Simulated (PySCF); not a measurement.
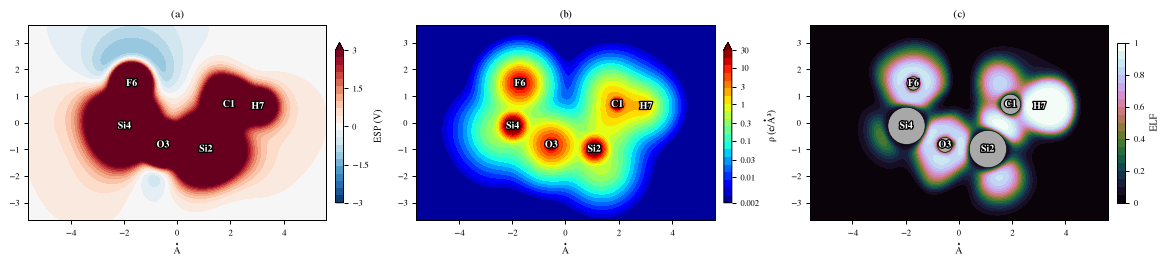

Figure 1: C$_{2}$H$_{9}$FOSi$_{2}$. (a) molecular electrostatic potential; (b) electron density; (c) ELF on the plane of atoms O3, Si4 and F6. Grey discs cover the atomic cores in the ELF map.

Geometry: GFN2-xTB.

Computed with CAM-B3LYP/def2-SVPD, SCF density, gas phase in PySCF 2.14.0.

Input

```
{"job": {"kind": "uv", "xc": "CAM-B3LYP", "basis": "def2-SVPD", "nstates": 8, "ntriplets": 3}, "charge": 0, "multiplicity": 1}
C     -2.418751    -0.083896     0.920594
Si    -1.616102     0.370474    -0.733159
O     -0.025619     0.005463    -0.704499
Si     1.329618    -0.740865    -0.268990
C      2.697367     0.525775     0.024331
F      1.028565    -1.496587     1.125801
H     -3.484479     0.124504     0.917104
H     -2.286994    -1.140234     1.141725
H     -1.975964     0.474457     1.741628
H     -2.174731    -0.405810    -1.842496
H     -1.629862     1.812929    -0.983810
H      1.602150    -1.803485    -1.219197
H      3.623400     0.036280     0.310772
H      2.431014     1.218203     0.819313
H      2.895973     1.110783    -0.868167
```

Command:

```sh
OMP_NUM_THREADS=1 python probes_run.py task.json out
```

Q: What do the fields say about this system?

A: The section cuts through C, Si, O, F and H sites.
Si–O (1.61 Å): ρ is about 1.2 e/Å³ halfway; the ELF peaks at about 0.85 between the atoms (a short, strongly polar bond).
Si–F (1.61 Å): the density is about 1 e/Å³ at the midpoint; the ELF peaks at about 0.85 in the valence shell of F, 0.6 Å from its nucleus, and is about 0.45 at the midpoint.
C–Si (1.89 Å): ρ at the midpoint is about 0.96 e/Å³; the ELF peaks at about 1 between the atoms: a shared electron pair.
C–H (1.09 Å): ρ is about 1.9 e/Å³ halfway; the ELF climbs to about 1 towards the hydrogen, as it does in any bond to H; an ordinary covalent bond to hydrogen.
The ELF also peaks beside O3 and F6, away from the bonds: lone-pair regions.
Outside the dense part of the molecule the potential is most negative (−1.2 V) near F6.

Run time: the TDDFT CAM-B3LYP/def2-SVPD run behind this (15 atoms in its input) took 70 s (wall time) on one thread of Arm Neoverse V2, with a peak memory of 0.93 GiB. The host was shared with other jobs, which can slow a run.
